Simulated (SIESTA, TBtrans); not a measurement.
# 9 atomic layers of GaAs(001), As-terminated, between Ag(100) leads (relaxed at zero bias, lead layers held): electron transport

Aim: how much does the transmission of 9 atomic layers of GaAs(001), As-terminated, between Ag(100) leads (relaxed at zero bias, lead layers held) hang on the level of theory, and what does each level cost? The current runs along the third cell vector; the first and last atoms are layers of the leads.

Main program and level: SIESTA 5.4.2 and TBtrans 5.4.2; PBE, numerical atomic orbitals (DZP), PseudoDojo norm-conserving files converted to PSML; other levels are named step by step, in the first sound run; inputs show where later runs differ.

## (1) The structure

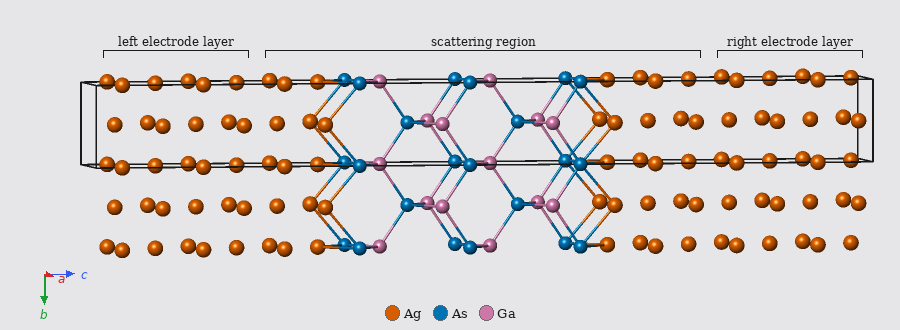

The cell as given, from the side, with the c axis across the page (silver orange, arsenic blue, gallium pink). 1×2×1 cells are drawn. Some periodic images of atoms are drawn too.

The cell holds 35 atoms: 26 Ag, 5 As and 4 Ga. Its edges and angles: a = 4.150 Å, b = 4.150 Å, c = 39.703 Å, α = 90.0°, β = 90.0°, γ = 90.0°. Regions: left electrode layer, 8 atoms (8 Ag); scattering region, 19 atoms (10 Ag, 5 As and 4 Ga); right electrode layer, 8 atoms (8 Ag). The structure's axis is c.

## (2) Relaxing the channel

The cell was put together by a script, and a conductance hangs on how the channel binds, so the channel relaxes first, in a cell of fixed length. The input lists the atoms that are held; the electrode layers are among them, since they must match the electrode run.

RELAX.fdf

```
SystemLabel RELAX
NumberOfAtoms 35
NumberOfSpecies 3
%block ChemicalSpeciesLabel
  1 47 Ag
  2 33 As
  3 31 Ga
%endblock ChemicalSpeciesLabel
LatticeConstant 1.0 Ang
%block LatticeVectors
  4.150000 0.000000 0.000000
  0.000000 4.150000 0.000000
  0.000000 0.000000 39.703082
%endblock LatticeVectors
AtomicCoordinatesFormat Ang
%block AtomicCoordinatesAndAtomicSpecies
  0.000000 0.000000 1.037500 1
  2.075000 2.075000 1.037500 1
  2.075000 0.000000 3.112500 1
  0.000000 2.075000 3.112500 1
  0.000000 0.000000 5.187500 1
  2.075000 2.075000 5.187500 1
  2.075000 0.000000 7.262500 1
  0.000000 2.075000 7.262500 1
  0.000000 0.000000 9.337500 1
  2.075000 2.075000 9.337500 1
  2.075000 0.000000 11.412500 1
  0.000000 2.075000 11.412500 1
  0.000000 0.000000 13.171129 2
  2.075000 0.000000 14.581857 3
  2.075000 2.075000 15.992585 2
  0.000000 2.075000 17.403313 3
  0.000000 0.000000 18.814041 2
  2.075000 0.000000 20.224769 3
  2.075000 2.075000 21.635497 2
  0.000000 2.075000 23.046225 3
  0.000000 0.000000 24.456953 2
  2.075000 0.000000 26.215582 1
  0.000000 2.075000 26.215582 1
  0.000000 0.000000 28.290582 1
  2.075000 2.075000 28.290582 1
  2.075000 0.000000 30.365582 1
  0.000000 2.075000 30.365582 1
  0.000000 0.000000 32.440582 1
  2.075000 2.075000 32.440582 1
  2.075000 0.000000 34.515582 1
  0.000000 2.075000 34.515582 1
  0.000000 0.000000 36.590582 1
  2.075000 2.075000 36.590582 1
  2.075000 0.000000 38.665582 1
  0.000000 2.075000 38.665582 1
%endblock AtomicCoordinatesAndAtomicSpecies
XC.Functional GGA
XC.Authors PBE
PAO.BasisSize DZP
PAO.EnergyShift 0.01 Ry
PAO.SplitNorm 0.15
Mesh.Cutoff 200 Ry
ElectronicTemperature 1200 K
Spin non-polarized
MaxSCFIterations 100
SCF.MustConverge false
SCF.DM.Tolerance 0.001
SCF.H.Tolerance 0.01 eV
SCF.Mixer.Method Pulay
SCF.Mixer.Weight 0.1
SCF.Mixer.History 8
WriteMullikenPop 1
%block kgrid.MonkhorstPack
  3 0 0 0.0
  0 3 0 0.0
  0 0 1 0.0
%endblock kgrid.MonkhorstPack
MD.TypeOfRun Broyden
MD.Steps 14
MD.MaxForceTol 0.1 eV/Ang
MD.MaxDispl 0.15 Ang
Geometry.Must.Converge false
WriteForces true
WriteMDXmol true
%block Geometry.Constraints
  atom [1 -- 8]
  atom [28 -- 35]
%endblock Geometry.Constraints
```

On the command line:

```bash
$ OMP_NUM_THREADS=1 mpirun -n 4 siesta RELAX.fdf > relax.out
```

What it wrote:

```text
[set-up: chosen lines alone; mixer, timer, moment and ruler lines and repeats of a warning are left out throughout]
                           *  WELCOME TO SIESTA  *
reinit: Reading from file RELAX.fdf
reinit: System Label: RELAX
Semicore shell(s) with  8 electrons included in the valence for Ag
Semicore shell(s) with 10 electrons included in the valence for As
Semicore shell(s) with 10 electrons included in the valence for Ga
%block PAO.Basis                 # Define Basis set
# WARNING: This information might be incomplete!
Ag                    5                    # Species label, number of l-shells
 n=4   0   1                         # n, l, Nzeta
   2.481
   1.000
 n=5   0   2                         # n, l, Nzeta
   6.899      5.057
   1.000      1.000
 n=4   1   1                         # n, l, Nzeta
   2.799
   1.000
 n=5   1   1                         # n, l, Nzeta
   6.899
   1.000
 n=4   2   2                         # n, l, Nzeta
   4.369      2.859
   1.000      1.000
As                    4                    # Species label, number of l-shells
 n=4   0   2                         # n, l, Nzeta
   4.878      3.442
   1.000      1.000
 n=4   1   2                         # n, l, Nzeta
   6.330      4.543
   1.000      1.000
 n=3   2   1                         # n, l, Nzeta
   2.547
   1.000
 n=4   2   1                         # n, l, Nzeta
   6.330
   1.000
Ga                    4                    # Species label, number of l-shells
 n=4   0   2                         # n, l, Nzeta
   5.761      4.135
   1.000      1.000
 n=4   1   2                         # n, l, Nzeta
   7.969      5.866
   1.000      1.000
 n=3   2   1                         # n, l, Nzeta
   3.094
   1.000
 n=4   2   1                         # n, l, Nzeta
   7.969
   1.000
%endblock PAO.Basis
siesta: System type = bulk
initatomlists: Number of atoms, orbitals, and projectors:     35   656   630
redata: Spin configuration                          = none
redata: Mesh Cutoff                                 =   200.0000 Ry
redata: Max. number of SCF Iter                     =      100
Total number of electrons:   621.000000
siesta: k-grid: Number of k-points = 5
  [ 1 -- 8 ]
  [ 28 -- 35 ]
                        Begin Broyden opt. move =      0
Attempting to read DM from file... Failed...
InitMesh: MESH = 36 x 36 x 360 = 466560
InitMesh: Mesh cutoff (required, used) =   200.000   207.975 Ry
[...]
iscf     Eharris(eV)        E_KS(eV)     FreeEng(eV)     dDmax    Ef(eV) dHmax(eV)
   scf:    1  -128427.359248  -131079.828446  -131080.326634  1.358100 -0.959478238.092006
   scf:    2   490077.784857    66178.136065    66176.507857 39.329608  1.108262**********
   scf:    3  -120778.658707  -131724.223789  -131724.870770 39.747069 -1.695427168.449161
   scf:    4  -132367.495038  -132312.784752  -132313.308314  0.336996 -1.746075 34.441234
   scf:    5  -132370.884372  -132355.941926  -132356.498767  0.156583 -1.876232 20.321816
   scf:    6  -132176.907679  -132307.972588  -132308.439707  0.254585 -2.108189 60.574234
   scf:    7  -132380.245699  -132379.786110  -132380.277724  0.142745 -2.217344 11.646646
   scf:    8  -132366.113290  -132383.674234  -132384.181690  0.221939 -2.467779 17.054105
   scf:    9  -132389.605924  -132387.124626  -132387.637880  0.031867 -2.502426 10.920083
   scf:   10  -132390.110247  -132388.975635  -132389.485298  0.020906 -2.488503  5.642378
   scf:   11  -132389.351255  -132389.181651  -132389.692690  0.006692 -2.510755  4.573332
   scf:   12  -132389.625522  -132389.617828  -132390.129668  0.013678 -2.544579  0.560229
[... 56 or more further cycles, with the geometry moves between them ...]
   scf:    5  -132389.111288  -132389.201053  -132389.693187  0.022314 -2.579709  4.580244
   scf:    6  -132389.667730  -132389.568078  -132390.069639  0.010991 -2.575684  2.751939
   scf:    7  -132389.815440  -132389.716229  -132390.220496  0.004193 -2.578864  1.197938
   scf:    8  -132389.784224  -132389.756123  -132390.262525  0.003198 -2.581888  0.591625
   scf:    9  -132389.766997  -132389.761872  -132390.268794  0.000865 -2.582816  0.507138
   scf:   10  -132389.773130  -132389.774055  -132390.283885  0.004271 -2.588414  0.078215
   scf:   11  -132389.774001  -132389.774098  -132390.283991  0.000328 -2.588178  0.094330
   scf:   12  -132389.773913  -132389.774035  -132390.284216  0.000635 -2.588467  0.060381
   scf:   13  -132389.773932  -132389.774002  -132390.284321  0.000615 -2.588559  0.023832
   scf:   14  -132389.773862  -132389.773935  -132390.284344  0.000332 -2.588671  0.011826
   scf:   15  -132389.773915  -132389.773927  -132390.284356  0.000335 -2.588674  0.011539
   scf:   16  -132389.773934  -132389.773931  -132390.284359  0.000147 -2.588683  0.007606
SCF Convergence by DM+H criterion
max |DM_out - DM_in|         :     0.0001465903
max |H_out - H_in|      (eV) :     0.0076055261
SCF cycle converged after 16 iterations
[...]
siesta: E_KS(eV) =          -132389.7739
[...]
Max    0.078276    constrained
[...]
outcoor: Relaxed atomic coordinates (Ang):
[...]
siesta: Final energy (eV):
siesta:  Band Struct. =  -18836.010696
siesta:       Kinetic =   54695.074042
siesta:       Hartree =  125976.772555
siesta:         Edftu =       0.000000
siesta:       Eso     =       0.000000
siesta:    Ext. field =       0.000000
siesta:         Exch. =  -20712.248213
siesta:         Corr. =   -1180.753716
siesta:     Bulk bias =       0.000000
siesta:   Exch.-corr. =  -21893.001929
siesta:  Ion-electron = -308122.472547
siesta:       Ion-ion =   16953.853949
siesta:       Ekinion =       0.000000
siesta: D3 dispersion =       0.000000
siesta:         Total = -132389.773931
siesta:         Fermi =      -2.588683
[...]
WARNING: BASIS_ENTHALPY and BASIS_HARRIS_ENTHALPY files are deprecated. They will be removed in future releases.
[...]
Job completed
Job completed
```

Wall time 4.4 min (4 MPI ranks of Arm Neoverse V1, shared host); peak memory 1.1 GiB.

The steps of the relaxation:

```tsv
step	energy less that of the first step (eV)
1	0.0000
2	-0.0215
3	-0.1198
4	-0.1230
```

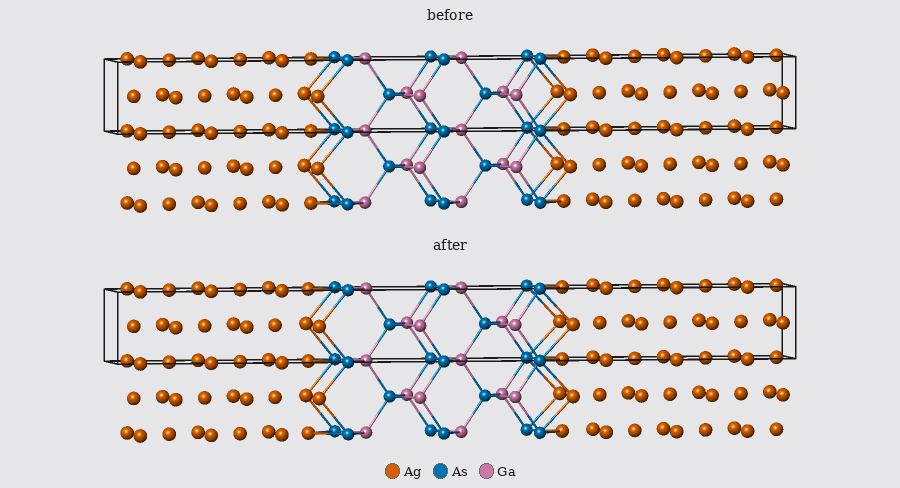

The structure before and after the relaxation, drawn at the same scale.

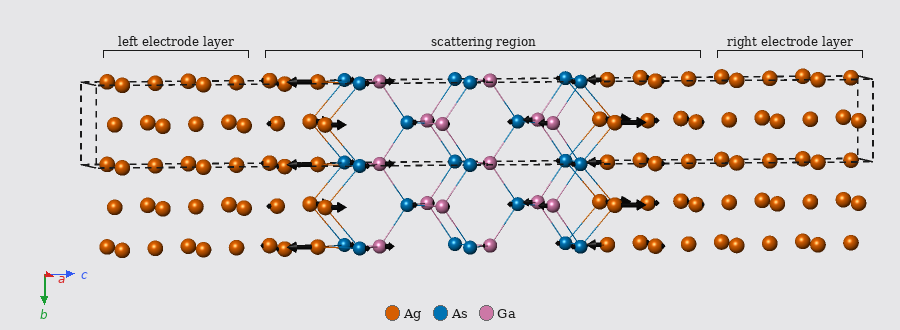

Displacements in the relaxation, exaggerated; the longest in the cell stands for 0.16 Å. 1×2×1 cells are drawn. Some periodic images of atoms are drawn too.

The atoms that moved most (Å):

```tsv
atom	dx	dy	dz	length
Ag23	0.000	0.000	0.157	0.157
Ag11	0.000	0.000	-0.154	0.154
Ag12	0.000	0.000	0.094	0.094
Ag22	0.000	0.000	-0.094	0.094
Ga20	0.000	0.000	-0.057	0.057
Ga14	0.000	0.000	0.057	0.057
Ag25	0.000	0.000	0.033	0.033
As13	0.000	0.000	0.032	0.032
```

Final coordinates:

```cif
data_structure
_symmetry_space_group_name_H-M 'P 1'
_symmetry_Int_Tables_number 1
_cell_length_a 4.1500
_cell_length_b 4.1500
_cell_length_c 39.7031
_cell_angle_alpha 90.000
_cell_angle_beta 90.000
_cell_angle_gamma 90.000
_cell_volume 683.79
loop_
_atom_site_label
_atom_site_type_symbol
_atom_site_fract_x
_atom_site_fract_y
_atom_site_fract_z
_atom_site_occupancy
Ag1 Ag 0.00000 0.00000 0.02613 1
Ag2 Ag 0.50000 0.50000 0.02613 1
Ag3 Ag 0.50000 0.00000 0.07839 1
Ag4 Ag 0.00000 0.50000 0.07839 1
Ag5 Ag 0.00000 0.00000 0.13066 1
Ag6 Ag 0.50000 0.50000 0.13066 1
Ag7 Ag 0.50000 0.00000 0.18292 1
Ag8 Ag 0.00000 0.50000 0.18292 1
Ag9 Ag 0.00000 0.00000 0.23475 1
Ag10 Ag 0.50000 0.50000 0.23447 1
Ag11 Ag 0.50000 0.00000 0.28356 1
Ag12 Ag 0.00000 0.50000 0.28983 1
As13 As 0.00000 0.00000 0.33254 1
Ga14 Ga 0.50000 0.00000 0.36871 1
As15 As 0.50000 0.50000 0.40356 1
Ga16 Ga 0.00000 0.50000 0.43865 1
As17 As 0.00000 0.00000 0.47389 1
Ga18 Ga 0.50000 0.00000 0.50910 1
As19 As 0.50000 0.50000 0.54417 1
Ga20 Ga 0.00000 0.50000 0.57902 1
As21 As 0.00000 0.00000 0.61528 1
Ag22 Ag 0.50000 0.00000 0.65793 1
Ag23 Ag 0.00000 0.50000 0.66424 1
Ag24 Ag 0.00000 0.00000 0.71311 1
Ag25 Ag 0.50000 0.50000 0.71339 1
Ag26 Ag 0.50000 0.00000 0.76501 1
Ag27 Ag 0.00000 0.50000 0.76517 1
Ag28 Ag 0.00000 0.00000 0.81708 1
Ag29 Ag 0.50000 0.50000 0.81708 1
Ag30 Ag 0.50000 0.00000 0.86934 1
Ag31 Ag 0.00000 0.50000 0.86934 1
Ag32 Ag 0.00000 0.00000 0.92161 1
Ag33 Ag 0.50000 0.50000 0.92161 1
Ag34 Ag 0.50000 0.00000 0.97387 1
Ag35 Ag 0.00000 0.50000 0.97387 1
```

Numbers from this step:

```yaml
free_energy: -132390.2844 eV
fermi_energy: -2.589 eV
orbitals: 656
largest_force_component_on_a_free_atom: 0.07828 eV/Å
geometry_steps: 5
```

The path lists 4 of the run's 5 geometries; the energy of the last one is missing from the table. From the first geometry to the last the energy changes by -0.149 eV.

## (3) Bulk run of the lead

This step: PBE, numerical atomic orbitals (DZP), PseudoDojo norm-conserving files converted to PSML; periodic bulk run (SIESTA 5.4.2).

System of this step: principal layer of the lead. The cell holds 8 atoms: 8 Ag. Its edges and angles: a = 4.150 Å, b = 4.150 Å, c = 8.300 Å, α = 90.0°, β = 90.0°, γ = 90.0°. The structure's axis is c.

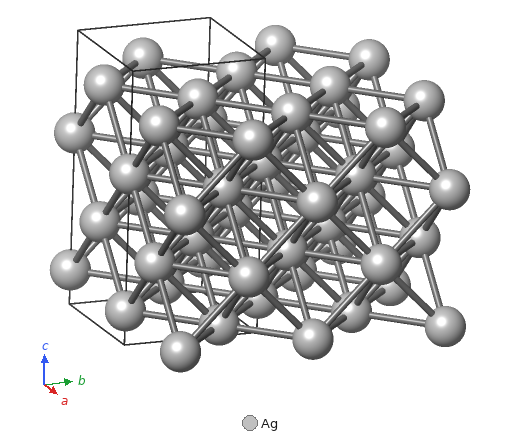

The cell of this step (silver light grey). 2×2×1 cells are drawn. Some periodic images of atoms are drawn too.

The half-infinite leads enter through self-energies, which come from the Hamiltonian of one bulk principal layer. This run also gives the lead's Fermi level, to which the junction is matched.

ELEC.fdf

```
SystemLabel ELEC
NumberOfAtoms 8
NumberOfSpecies 3
%block ChemicalSpeciesLabel
  1 47 Ag
  2 33 As
  3 31 Ga
%endblock ChemicalSpeciesLabel
LatticeConstant 1.0 Ang
%block LatticeVectors
  4.150000 0.000000 0.000000
  0.000000 4.150000 0.000000
  0.000000 0.000000 8.300000
%endblock LatticeVectors
AtomicCoordinatesFormat Ang
%block AtomicCoordinatesAndAtomicSpecies
  0.000000 0.000000 1.037500 1
  2.075000 2.075000 1.037500 1
  2.075000 0.000000 3.112500 1
  0.000000 2.075000 3.112500 1
  0.000000 0.000000 5.187500 1
  2.075000 2.075000 5.187500 1
  2.075000 0.000000 7.262500 1
  0.000000 2.075000 7.262500 1
%endblock AtomicCoordinatesAndAtomicSpecies
XC.Functional GGA
XC.Authors PBE
PAO.BasisSize DZP
PAO.EnergyShift 0.01 Ry
PAO.SplitNorm 0.15
Mesh.Cutoff 300 Ry
ElectronicTemperature 300 K
Spin non-polarized
MaxSCFIterations 200
SCF.MustConverge true
SCF.DM.Tolerance 0.0001
SCF.H.Tolerance 0.001 eV
SCF.Mixer.Method Pulay
SCF.Mixer.Weight 0.05
SCF.Mixer.History 10
WriteMullikenPop 1
%block kgrid.MonkhorstPack
  6 0 0 0.0
  0 6 0 0.0
  0 0 12 0.0
%endblock kgrid.MonkhorstPack
Diag.ParallelOverK true
TS.HS.Save true
TS.DE.Save true
```

On the command line:

```bash
$ OMP_NUM_THREADS=1 mpirun -n 4 siesta ELEC.fdf > periodic.lead.out
```

What it wrote:

```text
[set-up: chosen lines alone; mixer, timer, moment and ruler lines and repeats of a warning are left out throughout]
                           *  WELCOME TO SIESTA  *
reinit: Reading from file ELEC.fdf
reinit: System Label: ELEC
Semicore shell(s) with  8 electrons included in the valence for Ag
Semicore shell(s) with 10 electrons included in the valence for As
Semicore shell(s) with 10 electrons included in the valence for Ga
%block PAO.Basis                 # Define Basis set
# WARNING: This information might be incomplete!
Ag                    5                    # Species label, number of l-shells
 n=4   0   1                         # n, l, Nzeta
   2.481
   1.000
 n=5   0   2                         # n, l, Nzeta
   6.899      5.057
   1.000      1.000
 n=4   1   1                         # n, l, Nzeta
   2.799
   1.000
 n=5   1   1                         # n, l, Nzeta
   6.899
   1.000
 n=4   2   2                         # n, l, Nzeta
   4.369      2.859
   1.000      1.000
As                    4                    # Species label, number of l-shells
 n=4   0   2                         # n, l, Nzeta
   4.878      3.442
   1.000      1.000
 n=4   1   2                         # n, l, Nzeta
   6.330      4.543
   1.000      1.000
 n=3   2   1                         # n, l, Nzeta
   2.547
   1.000
 n=4   2   1                         # n, l, Nzeta
   6.330
   1.000
Ga                    4                    # Species label, number of l-shells
 n=4   0   2                         # n, l, Nzeta
   5.761      4.135
   1.000      1.000
 n=4   1   2                         # n, l, Nzeta
   7.969      5.866
   1.000      1.000
 n=3   2   1                         # n, l, Nzeta
   3.094
   1.000
 n=4   2   1                         # n, l, Nzeta
   7.969
   1.000
%endblock PAO.Basis
siesta: System type = bulk
initatomlists: Number of atoms, orbitals, and projectors:      8   152   144
redata: Spin configuration                          = none
redata: Mesh Cutoff                                 =   300.0000 Ry
redata: Max. number of SCF Iter                     =      200
Total number of electrons:   152.000000
siesta: k-grid: Number of k-points = 240
Attempting to read DM from file... Failed...
InitMesh: MESH = 48 x 48 x 90 = 207360
InitMesh: Mesh cutoff (required, used) =   300.000   324.961 Ry
[...]
iscf     Eharris(eV)        E_KS(eV)     FreeEng(eV)     dDmax    Ef(eV) dHmax(eV)
   scf:    1   -33626.765966   -33702.367965   -33702.377704  1.337438 -0.231572 13.179161
   scf:    2   -33720.193649   -33711.501987   -33711.512047  0.179377 -0.526206 11.363731
   scf:    3   -33748.043763   -33737.054961   -33737.061455  0.850529 -1.933627  0.555335
   scf:    4   -33736.408120   -33736.864621   -33736.870431  0.087527 -2.103785  1.002022
   scf:    5   -33737.217442   -33737.090571   -33737.097038  0.108393 -2.141066  0.178286
   scf:    6   -33737.091818   -33737.094392   -33737.100808  0.011917 -2.100508  0.074583
   scf:    7   -33737.095800   -33737.095522   -33737.101974  0.007305 -2.106330  0.007786
mix: Pulay -- inversion failed, > SVD [rank/size] 3 / 6
   scf:    8   -33737.095524   -33737.095523   -33737.101975  0.000057 -2.106058  0.007202
   scf:    9   -33737.095532   -33737.095528   -33737.101979  0.000145 -2.106015  0.005878
   scf:   10   -33737.095534   -33737.095531   -33737.101982  0.000119 -2.105980  0.004802
   scf:   11   -33737.095535   -33737.095533   -33737.101983  0.000097 -2.105953  0.003923
   scf:   12   -33737.095536   -33737.095535   -33737.101985  0.000100 -2.105977  0.003268
   scf:   13   -33737.095541   -33737.095539   -33737.101987  0.000335 -2.105829  0.000022
   scf:   14   -33737.095539   -33737.095539   -33737.101987  0.000000 -2.105829  0.000021
SCF Convergence by DM+H criterion
max |DM_out - DM_in|         :     0.0000002941
max |H_out - H_in|      (eV) :     0.0000211428
SCF cycle converged after 14 iterations
[...]
siesta: E_KS(eV) =           -33737.0955
[...]
Max    0.000479    constrained
[...]
siesta: Final energy (eV):
siesta:  Band Struct. =   -4818.943454
siesta:       Kinetic =   11528.622797
siesta:       Hartree =    7948.866836
siesta:         Edftu =       0.000000
siesta:       Eso     =       0.000000
siesta:    Ext. field =       0.000000
siesta:         Exch. =   -4763.548441
siesta:         Corr. =    -275.729129
siesta:     Bulk bias =       0.000000
siesta:   Exch.-corr. =   -5039.277570
siesta:  Ion-electron =  -28027.602796
siesta:       Ion-ion =  -20147.704805
siesta:       Ekinion =       0.000000
siesta: D3 dispersion =       0.000000
siesta:         Total =  -33737.095539
siesta:         Fermi =      -2.105829
[...]
WARNING: BASIS_ENTHALPY and BASIS_HARRIS_ENTHALPY files are deprecated. They will be removed in future releases.
[...]
Mulliken Atomic Populations:
Atom #   charge [q] valence [e]  Species
     1    -0.000000   19.000000  Ag
     2     0.000000   19.000000  Ag
     3    -0.000000   19.000000  Ag
     4     0.000000   19.000000  Ag
     5    -0.000000   19.000000  Ag
     6     0.000000   19.000000  Ag
     7    -0.000000   19.000000  Ag
     8     0.000000   19.000000  Ag
--------------------
 Total    -0.000000
[...]
Job completed
Job completed
```

The job ended after 26 s (4 MPI ranks; peak memory 0.83 GiB).

This step gave:

- free energy: -33737.1020 eV
- Fermi energy: -2.106 eV
- orbitals: 152
- largest coupling past the next principal layer: 0 eV

SIESTA lists orbital radii in bohr. The longest on the lead's atoms, 6.90 bohr, is 3.65 Å, so two such orbitals overlap up to 7.30 Å; the nearest atoms of layers two apart are 10.58 Å apart. The projectors of the pseudopotentials let the Hamiltonian reach a little farther than the overlap.

A principal layer may touch only the next one. The stored Hamiltonian has no element past the next layer.

[end of part 1 of 3]

[Logs are printed without paths, hosts, clocks, repeated set-up lines and the standing remarks that a program may print on its own settings, such as how far it seeks lower states.]

[Hosts, paths, dates, database ids (printed as entryN), source tags and the programs' standing remarks are cut or masked in the printed files.]

[The hand estimate by Mott's formula is printed only where it lies within 25 % of the full integral.]
